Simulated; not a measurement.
## Run report: AlNH$_{2}$F, single-point calculation

The run: single-point calculation of AlNH$_{2}$F, multiplicity 4, SMILES [NH2][Al][F]. Method and program: BHLYP/STO-3G, UKS.

The geometry is that of the parent species in another charge or spin state. The geometry comes from this level: PBE0-D4/def2-TZVP.

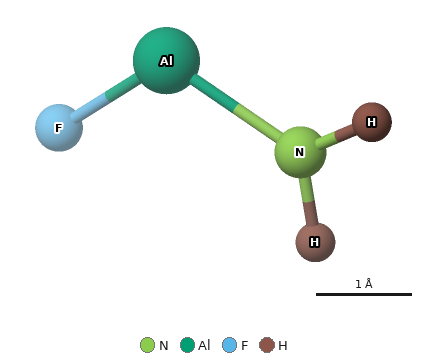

The structure (ball-and-stick view, seen at a tilt). Sticks mark near contacts. Bond lengths as drawn: Al–F 1.66 Å, Al–N 1.77 Å and H–N 1.01 Å.

Input file
```yaml
crystal:
  periodic: [false, false, false]
  atoms:
    - {symbol: N, position_ang: [-0.384700, 0.499000, -0.263800]}
    - {symbol: Al, position_ang: [0.632000, -0.282800, 0.949500]}
    - {symbol: F, position_ang: [1.228700, -1.786800, 0.590000]}
    - {symbol: H, position_ang: [-0.804300, 1.408300, -0.162700]}
    - {symbol: H, position_ang: [-0.621700, 0.088600, -1.154400]}
basis:
  gaussian:
    orbitals: STO-3G
magnetization:
  spin_polarized: true
  initial_magnetization: 3
accuracy: high
hamiltonian:
  xc: {name: BHLYP}
```

Machine: 1 thread of Arm Neoverse V1, 24 GiB of memory available, shared host.

Command:
```bash
dft run run.yaml --threads 1 --pin off --max-ram 2610MiB --events-out events.jsonl --progress --plain --runs-dir runs
```

What the program printed
```
Functional definition: BHLYP
  name "BHLYP"
  parameter a = 0.5
  exchange = (1 - a)*b88_x + a*exact_x
  correlation = lyp_c
378 factors; integrals over basis functions are off by at most 3.4e-8 eV
mean field evaluation 1: about -10686.2155 eV, gradient 1.2e1 eV
mean field evaluation 2: about -10679.0786 eV, gradient 3.4e1 eV
mean field evaluation 4: about -10687.8573 eV, gradient 7.8e-1 eV
mean field evaluation 8: about -10687.8887 eV, gradient 8.0e-2 eV
mean field evaluation 16: about -10687.8888 eV, gradient 1.7e-5 eV
mean field evaluation 32: about -10687.6667 eV, gradient 5.5e0 eV
mean field -10687.88881075 eV, -392.7726692839 hartree, gradient 3.5e-8 eV, S^2 3.753060; 2 other end points of the search recorded, 0 dependent functions left out
reference -10687.88882962 eV, -392.7726699773 hartree; 17, 14 occupied and 4, 7 virtual orbitals, 378 factors
Total energy: -10687.88882962 eV, -392.7726699773 hartree
```

Results in brief

- outcome: converged
- total energy: −392.772670 hartree
- basis functions: 21
- ⟨S²⟩: 3.753
- SCF solution under orbital rotations: stable
- wall time: 2.5 s
- peak memory: 0.13 GiB
